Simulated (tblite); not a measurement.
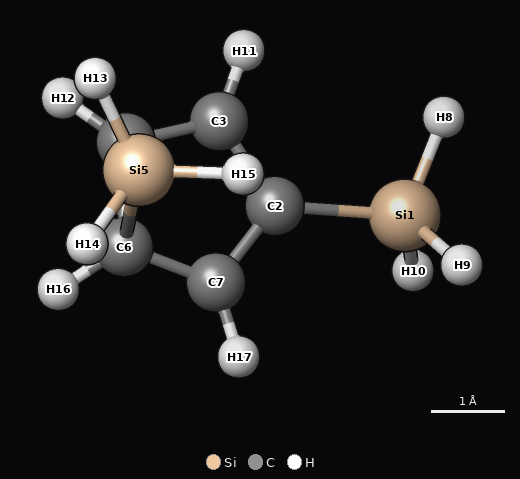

*The structure as given in the input (ball-and-stick view, seen at a tilt; atoms are numbered from 1 in the order of the input).*

Bond lengths as drawn: C–C 1.39 to 1.46 Å, C–H 1.08 Å, C–Si 1.87 to 2.11 Å and H–Si 1.45 to 1.47 Å.

## Saddle-point search of C5H10Si2

- system: C5H10Si2
- method: GFN2-xTB saddle search (eigenvector following) and harmonic vibrations, gas phase (tblite 0.8.0)

## Input file
```
{"job": {"xc": "GFN2-xTB", "basis": "xTB", "kind": "saddle"}, "charge": 0, "multiplicity": 1}
Si     2.761597     0.264557    -0.020602
C      0.946275    -0.072741    -0.318092
C      0.053933     0.766238    -0.982900
C     -1.230931     0.195213    -0.970864
Si    -1.974162     0.332314     0.980269
C     -1.100589    -1.093245    -0.299148
C      0.239326    -1.209801     0.087321
H      3.063670     1.639940    -0.427757
H      3.073310     0.101723     1.404675
H      3.592974    -0.664501    -0.794993
H      0.307985     1.708481    -1.435370
H     -2.018933     0.446202    -1.659644
H     -2.947916     1.402935     0.715889
H     -2.773011    -0.666492     1.708560
H     -0.847720     0.789183     1.774080
H     -1.798205    -1.905312    -0.401425
H      0.652397    -2.034693     0.640001
```

The first line tells a small driver script what to run in tblite; the rest is the geometry in Å.

Hardware: 1 CPU thread, shared host.

Launch command:
```bash
OMP_NUM_THREADS=1 python <driver script> task.json out
```

## Log
```
step      E/eV     max force
  0    -522.65747   0.0584
  1    -522.66242   0.0534
  2    -522.66284   0.0071
  3    -522.66296   0.0197
  4    -522.66313   0.0726
  5    -522.66321   0.0128
  6    -522.66354   0.0182
  7    -522.66377   0.0411
  8    -522.66370   0.0050
  9    -522.66388   0.0117
 10    -522.66406   0.0132
 11    -522.66424   0.0075
 12    -522.66444   0.0210
 13    -522.66465   0.0255
 14    -522.66485   0.0260
 15    -522.66503   0.0257
 16    -522.66525   0.0236
 17    -522.66536   0.0142
 18    -522.66545   0.0210
 19    -522.66552   0.0096
 20    -522.66556   0.0127
 21    -522.66560   0.0063
 22    -522.66562   0.0046
 23    -522.66562   0.0032
lowest wavenumbers (cm-1): -258.5 39.7 97.8 182.3 208.7 238.7
```

## Trajectory as extended XYZ (Å, eV, eV/Å), 12 frames, from step=0 to step=23
```
17
Properties=species:S:1:pos:R:3:forces:R:3 step=0 energy=-522.65747
Si    2.7616    0.2646   -0.0206   -0.0010  -0.0010   0.0020
C     0.9463   -0.0727   -0.3181   -0.0010  -0.0040   0.0030
C     0.0539    0.7662   -0.9829   -0.0110   0.0020   0.0150
C    -1.2309    0.1952   -0.9709    0.0030  -0.0140  -0.0050
Si   -1.9742    0.3323    0.9803    0.0040  -0.0010   0.0040
C    -1.1006   -1.0932   -0.2991   -0.0020  -0.0040   0.0120
C     0.2393   -1.2098    0.0873    0.0100  -0.0100  -0.0090
H     3.0637    1.6399   -0.4278    0.0030  -0.0020   0.0010
H     3.0733    0.1017    1.4047    0.0010   0.0000   0.0020
H     3.5930   -0.6645   -0.7950   -0.0040  -0.0040   0.0030
H     0.3080    1.7085   -1.4354   -0.0250   0.0220   0.0480
H    -2.0189    0.4462   -1.6596   -0.0130  -0.0120   0.0150
H    -2.9479    1.4029    0.7159    0.0190   0.0070  -0.0360
H    -2.7730   -0.6665    1.7086   -0.0210   0.0180   0.0040
H    -0.8477    0.7892    1.7741    0.0050   0.0430  -0.0200
H    -1.7982   -1.9053   -0.4014    0.0090  -0.0140   0.0050
H     0.6524   -2.0347    0.6400    0.0220  -0.0260  -0.0420
17
Properties=species:S:1:pos:R:3:forces:R:3 step=2 energy=-522.66284
Si    2.7593    0.2594   -0.0140    0.0050   0.0010  -0.0010
C     0.9445   -0.0700   -0.3227    0.0000   0.0000   0.0000
C     0.0466    0.7824   -0.9679    0.0010   0.0020  -0.0010
C    -1.2315    0.2047   -0.9732    0.0000   0.0020  -0.0020
Si   -1.9667    0.3149    0.9902    0.0010   0.0020   0.0040
C    -1.1046   -1.0873   -0.3082    0.0010  -0.0020   0.0000
C     0.2427   -1.2147    0.0608    0.0010  -0.0020   0.0020
H     3.0948    1.5995   -0.5043    0.0000  -0.0060   0.0010
H     3.0453    0.1859    1.4249   -0.0010   0.0020  -0.0050
H     3.5839   -0.7361   -0.7091   -0.0040   0.0030   0.0050
H     0.2916    1.7441   -1.3828   -0.0010  -0.0040   0.0020
H    -2.0295    0.4670   -1.6454    0.0010   0.0000   0.0010
H    -2.9628    1.3573    0.6956    0.0020  -0.0020   0.0020
H    -2.7411   -0.6749    1.7564    0.0010   0.0020  -0.0020
H    -0.8409    0.8299    1.7494   -0.0050  -0.0020  -0.0030
H    -1.7965   -1.9028   -0.4256    0.0000   0.0010   0.0000
H     0.6647   -2.0595    0.5760   -0.0020   0.0040  -0.0030
17
Properties=species:S:1:pos:R:3:forces:R:3 step=4 energy=-522.66313
Si    2.7586    0.2598   -0.0128    0.0540   0.0090   0.0110
C     0.9442   -0.0658   -0.3276    0.0000  -0.0010   0.0010
C     0.0449    0.7969   -0.9566    0.0020  -0.0040   0.0030
C    -1.2338    0.2196   -0.9673    0.0010  -0.0060   0.0050
Si   -1.9644    0.3012    0.9977   -0.0020   0.0010   0.0010
C    -1.1047   -1.0834   -0.3240    0.0000   0.0080  -0.0020
C     0.2429   -1.2165    0.0401    0.0010   0.0030  -0.0040
H     3.1254    1.5513   -0.6093   -0.0110  -0.0610   0.0280
H     3.0195    0.3036    1.4362   -0.0090   0.0000  -0.0720
H     3.5765   -0.8086   -0.6075   -0.0370   0.0530   0.0320
H     0.2890    1.7650   -1.3567    0.0000  -0.0030   0.0000
H    -2.0324    0.4916   -1.6349    0.0000   0.0000   0.0000
H    -2.9669    1.3421    0.7206    0.0030  -0.0020   0.0020
H    -2.7303   -0.7018    1.7555    0.0030   0.0040  -0.0040
H    -0.8374    0.8113    1.7583   -0.0020  -0.0040   0.0010
H    -1.7977   -1.8964   -0.4511    0.0000   0.0000   0.0000
H     0.6665   -2.0700    0.5393   -0.0010   0.0040  -0.0010
17
Properties=species:S:1:pos:R:3:forces:R:3 step=6 energy=-522.66354
Si    2.7585    0.2609   -0.0134    0.0140   0.0020   0.0020
C     0.9442   -0.0660   -0.3274    0.0000   0.0000   0.0000
C     0.0448    0.7959   -0.9579    0.0000   0.0000   0.0000
C    -1.2333    0.2184   -0.9684    0.0000   0.0000   0.0000
Si   -1.9642    0.3002    0.9981    0.0000   0.0000   0.0000
C    -1.1051   -1.0830   -0.3222    0.0000   0.0000   0.0000
C     0.2431   -1.2158    0.0416    0.0000   0.0000  -0.0010
H     3.1245    1.5513   -0.6059   -0.0030  -0.0160   0.0060
H     3.0207    0.3020    1.4323   -0.0030   0.0010  -0.0170
H     3.5759   -0.8030   -0.6096   -0.0090   0.0130   0.0090
H     0.2892    1.7630   -1.3599    0.0000   0.0000   0.0000
H    -2.0328    0.4903   -1.6350    0.0000   0.0000   0.0010
H    -2.9602    1.3473    0.7212    0.0000  -0.0010   0.0010
H    -2.7375   -0.7003    1.7511    0.0000   0.0000   0.0000
H    -0.8371    0.8037    1.7625    0.0000  -0.0010   0.0000
H    -1.7971   -1.8968   -0.4501    0.0000   0.0010   0.0000
H     0.6664   -2.0681    0.5429    0.0000   0.0000  -0.0010
17
Properties=species:S:1:pos:R:3:forces:R:3 step=8 energy=-522.66370
Si    2.7583    0.2612   -0.0132    0.0030   0.0010   0.0000
C     0.9442   -0.0653   -0.3283    0.0000   0.0000   0.0000
C     0.0445    0.7982   -0.9560    0.0000   0.0000   0.0000
C    -1.2337    0.2209   -0.9675    0.0000   0.0000   0.0000
Si   -1.9636    0.2974    0.9995    0.0000   0.0000   0.0000
C    -1.1052   -1.0822   -0.3248    0.0000   0.0000   0.0000
C     0.2432   -1.2161    0.0380    0.0000   0.0000   0.0000
H     3.1301    1.5407   -0.6238    0.0000  -0.0050   0.0000
H     3.0162    0.3239    1.4318   -0.0010   0.0020  -0.0040
H     3.5739   -0.8136   -0.5900   -0.0020   0.0020   0.0030
H     0.2887    1.7664   -1.3557    0.0000   0.0000   0.0000
H    -2.0335    0.4946   -1.6330    0.0000   0.0000   0.0000
H    -2.9593    1.3457    0.7260    0.0000   0.0000   0.0000
H    -2.7370   -0.7049    1.7499    0.0000   0.0000   0.0000
H    -0.8360    0.7985    1.7649    0.0000   0.0000   0.0000
H    -1.7973   -1.8956   -0.4546    0.0000   0.0000   0.0000
H     0.6666   -2.0698    0.5367    0.0000   0.0000  -0.0010
17
Properties=species:S:1:pos:R:3:forces:R:3 step=10 energy=-522.66406
Si    2.7576    0.2621   -0.0128    0.0100   0.0020   0.0010
C     0.9439   -0.0635   -0.3308    0.0000   0.0000   0.0000
C     0.0435    0.8050   -0.9508    0.0000   0.0000   0.0000
C    -1.2347    0.2279   -0.9649    0.0000   0.0000   0.0000
Si   -1.9620    0.2898    1.0036    0.0000   0.0000   0.0000
C    -1.1056   -1.0801   -0.3322    0.0000   0.0010   0.0000
C     0.2433   -1.2169    0.0278    0.0000   0.0000   0.0000
H     3.1459    1.5116   -0.6742   -0.0020  -0.0120   0.0050
H     3.0036    0.3851    1.4310   -0.0020   0.0010  -0.0120
H     3.5684   -0.8440   -0.5354   -0.0070   0.0090   0.0060
H     0.2875    1.7760   -1.3437    0.0000   0.0000   0.0010
H    -2.0353    0.5066   -1.6273    0.0000   0.0000   0.0000
H    -2.9574    1.3407    0.7394    0.0000   0.0000   0.0000
H    -2.7349   -0.7179    1.7471    0.0000   0.0000   0.0000
H    -0.8333    0.7845    1.7714    0.0000   0.0000   0.0000
H    -1.7980   -1.8924   -0.4674    0.0000   0.0000   0.0000
H     0.6674   -2.0745    0.5192    0.0000   0.0000  -0.0010
17
Properties=species:S:1:pos:R:3:forces:R:3 step=12 energy=-522.66444
Si    2.7569    0.2633   -0.0124    0.0160   0.0030   0.0020
C     0.9436   -0.0612   -0.3336    0.0000   0.0000   0.0000
C     0.0424    0.8130   -0.9442    0.0000   0.0000   0.0000
C    -1.2359    0.2362   -0.9616    0.0000  -0.0010   0.0000
Si   -1.9601    0.2807    1.0082    0.0000   0.0000   0.0000
C    -1.1060   -1.0775   -0.3410    0.0000   0.0010   0.0000
C     0.2434   -1.2177    0.0156    0.0000   0.0010   0.0000
H     3.1656    1.4735   -0.7330   -0.0040  -0.0180   0.0090
H     2.9894    0.4587    1.4263   -0.0020  -0.0010  -0.0200
H     3.5605   -0.8774   -0.4684   -0.0110   0.0160   0.0080
H     0.2860    1.7874   -1.3290    0.0000  -0.0010   0.0010
H    -2.0374    0.5209   -1.6204    0.0000   0.0000   0.0010
H    -2.9551    1.3348    0.7554    0.0000  -0.0010   0.0000
H    -2.7328   -0.7335    1.7433    0.0000   0.0000   0.0000
H    -0.8301    0.7674    1.7792    0.0000   0.0000   0.0000
H    -1.7987   -1.8885   -0.4826    0.0000   0.0010   0.0000
H     0.6683   -2.0799    0.4983    0.0000   0.0010  -0.0010
17
Properties=species:S:1:pos:R:3:forces:R:3 step=14 energy=-522.66485
Si    2.7561    0.2648   -0.0121    0.0200   0.0030   0.0030
C     0.9433   -0.0587   -0.3368    0.0000   0.0000   0.0000
C     0.0411    0.8221   -0.9364    0.0000  -0.0010   0.0010
C    -1.2373    0.2457   -0.9577    0.0000  -0.0010   0.0000
Si   -1.9579    0.2699    1.0136    0.0000   0.0000   0.0000
C    -1.1065   -1.0746   -0.3512    0.0000   0.0010  -0.0010
C     0.2435   -1.2187    0.0014    0.0000   0.0010   0.0000
H     3.1888    1.4250   -0.7984   -0.0050  -0.0210   0.0130
H     2.9738    0.5444    1.4155   -0.0020  -0.0030  -0.0240
H     3.5497   -0.9114   -0.3884   -0.0130   0.0210   0.0080
H     0.2842    1.8004   -1.3116    0.0000  -0.0010   0.0010
H    -2.0399    0.5374   -1.6121    0.0000   0.0000   0.0010
H    -2.9516    1.3283    0.7742    0.0000  -0.0010   0.0000
H    -2.7310   -0.7514    1.7382    0.0000   0.0000   0.0000
H    -0.8262    0.7468    1.7883    0.0000   0.0000   0.0000
H    -1.7995   -1.8839   -0.5004    0.0000   0.0010   0.0000
H     0.6693   -2.0862    0.4738    0.0000   0.0010  -0.0010
17
Properties=species:S:1:pos:R:3:forces:R:3 step=16 energy=-522.66525
Si    2.7554    0.2667   -0.0121    0.0180   0.0030   0.0020
C     0.9429   -0.0553   -0.3399    0.0000   0.0000   0.0000
C     0.0396    0.8332   -0.9263    0.0000  -0.0010   0.0000
C    -1.2389    0.2570   -0.9526    0.0000  -0.0010   0.0000
Si   -1.9558    0.2569    1.0197    0.0000   0.0000   0.0000
C    -1.1068   -1.0709   -0.3633    0.0000   0.0010  -0.0010
C     0.2438   -1.2195   -0.0152    0.0000   0.0010   0.0000
H     3.2180    1.3607   -0.8727   -0.0060  -0.0180   0.0140
H     2.9578    0.6461    1.3946   -0.0020  -0.0050  -0.0220
H     3.5342   -0.9456   -0.2907   -0.0110   0.0200   0.0060
H     0.2820    1.8160   -1.2898    0.0000  -0.0010   0.0010
H    -2.0426    0.5570   -1.6018    0.0000   0.0000   0.0010
H    -2.9481    1.3202    0.7962    0.0000  -0.0010   0.0000
H    -2.7296   -0.7730    1.7312    0.0000   0.0000   0.0000
H    -0.8224    0.7218    1.7993    0.0000   0.0000   0.0000
H    -1.8002   -1.8783   -0.5215    0.0000   0.0010   0.0000
H     0.6707   -2.0930    0.4450    0.0000   0.0010  -0.0010
17
Properties=species:S:1:pos:R:3:forces:R:3 step=18 energy=-522.66545
Si    2.7550    0.2679   -0.0122    0.0160   0.0020   0.0020
C     0.9427   -0.0529   -0.3417    0.0000   0.0000   0.0000
C     0.0386    0.8407   -0.9192    0.0000  -0.0010   0.0000
C    -1.2399    0.2646   -0.9490    0.0000  -0.0010   0.0000
Si   -1.9545    0.2480    1.0238    0.0000   0.0000   0.0000
C    -1.1070   -1.0684   -0.3715    0.0000   0.0010   0.0000
C     0.2440   -1.2199   -0.0264    0.0000   0.0010   0.0000
H     3.2381    1.3133   -0.9206   -0.0050  -0.0150   0.0130
H     2.9481    0.7150    1.3756   -0.0010  -0.0050  -0.0190
H     3.5224   -0.9648   -0.2229   -0.0100   0.0180   0.0040
H     0.2805    1.8266   -1.2745    0.0000  -0.0010   0.0000
H    -2.0444    0.5702   -1.5947    0.0000   0.0000   0.0000
H    -2.9456    1.3146    0.8111    0.0000   0.0000   0.0000
H    -2.7290   -0.7877    1.7260    0.0000   0.0000   0.0000
H    -0.8200    0.7044    1.8067    0.0000   0.0000   0.0000
H    -1.8006   -1.8743   -0.5360    0.0000   0.0000   0.0000
H     0.6716   -2.0974    0.4255    0.0000   0.0010  -0.0010
17
Properties=species:S:1:pos:R:3:forces:R:3 step=20 energy=-522.66556
Si    2.7548    0.2690   -0.0125    0.0100   0.0010   0.0010
C     0.9425   -0.0509   -0.3429    0.0000   0.0000   0.0000
C     0.0378    0.8467   -0.9133    0.0000   0.0000   0.0000
C    -1.2407    0.2707   -0.9460    0.0000  -0.0010   0.0000
Si   -1.9536    0.2408    1.0269    0.0000   0.0000   0.0000
C    -1.1072   -1.0663   -0.3780    0.0000   0.0010   0.0000
C     0.2442   -1.2201   -0.0351    0.0000   0.0000   0.0000
H     3.2543    1.2735   -0.9568   -0.0030  -0.0090   0.0080
H     2.9415    0.7688    1.3577   -0.0010  -0.0030  -0.0110
H     3.5123   -0.9772   -0.1686   -0.0060   0.0110   0.0020
H     0.2793    1.8351   -1.2620    0.0000   0.0000   0.0000
H    -2.0457    0.5806   -1.5890    0.0000   0.0000   0.0000
H    -2.9437    1.3100    0.8228    0.0000   0.0000   0.0000
H    -2.7288   -0.7993    1.7216    0.0000   0.0000   0.0000
H    -0.8183    0.6906    1.8126    0.0000   0.0000   0.0000
H    -1.8008   -1.8711   -0.5474    0.0000   0.0000   0.0000
H     0.6723   -2.1006    0.4102    0.0000   0.0000   0.0000
17
Properties=species:S:1:pos:R:3:forces:R:3 step=23 energy=-522.66562
Si    2.7546    0.2701   -0.0128    0.0020   0.0000   0.0000
C     0.9422   -0.0486   -0.3440    0.0000   0.0000   0.0000
C     0.0369    0.8532   -0.9066    0.0000   0.0000   0.0000
C    -1.2415    0.2773   -0.9427    0.0000   0.0000   0.0000
Si   -1.9527    0.2328    1.0303    0.0000   0.0000   0.0000
C    -1.1073   -1.0640   -0.3852    0.0000   0.0000   0.0000
C     0.2444   -1.2203   -0.0447    0.0000   0.0000   0.0000
H     3.2720    1.2276   -0.9950   -0.0010  -0.0020   0.0020
H     2.9350    0.8279    1.3351    0.0000  -0.0010  -0.0030
H     3.5005   -0.9884   -0.1081   -0.0010   0.0030   0.0000
H     0.2780    1.8443   -1.2479    0.0000   0.0000   0.0000
H    -2.0471    0.5921   -1.5825    0.0000   0.0000   0.0000
H    -2.9415    1.3050    0.8358    0.0000   0.0000   0.0000
H    -2.7289   -0.8122    1.7163    0.0000   0.0000   0.0000
H    -0.8166    0.6749    1.8191    0.0000   0.0000   0.0000
H    -1.8010   -1.8675   -0.5602    0.0000   0.0000   0.0000
H     0.6730   -2.1041    0.3933    0.0000   0.0000   0.0000
```

## Results in brief

| quantity | value |
| --- | --- |
| outcome | converged |
| total energy | −522.6656 eV |
| point group | Cs |
| wall time | 7.5 s |
| peak memory | 0.19 GiB |

Hardware: one thread of Arm Neoverse V1. The machine was shared with other jobs.
